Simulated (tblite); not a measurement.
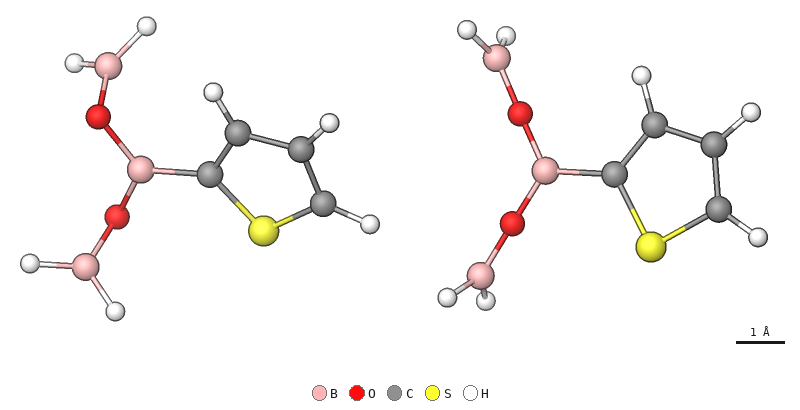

Two geometries of C4H7B3O2S, drawn at one scale. One is the start of a relaxation, the other its converged end. Style: ball-and-stick. Shown at a tilt.

Theory: tblite, GFN2-xTB geometry optimisation, gas phase. 

Which of the two is the end point?

Answer. The right one is the relaxed one. The atom that moves furthest after the best rigid fit is an H atom (1.83 Å). Largest moves by element: H 1.83 Å, S 1.03 Å, O 0.88 Å, C 0.58 Å, B 0.32 Å. Some distances before and after: B–O 1.481 → 1.300 Å, B–O 1.454 → 1.299 Å, B–O 1.475 → 1.331 Å, C–S 1.680 → 1.738 Å. Among the angles between lasting bonds that change: B–O–B 105.3° → 179.1°, B–O–B 106.1° → 178.3°, S–C–H 126.4° → 119.6°. After 150 geometry steps the energy has fallen by 63.4 kcal/mol. The run took 2.1 s on 1 thread of Arm Neoverse N1, with other jobs on the host.
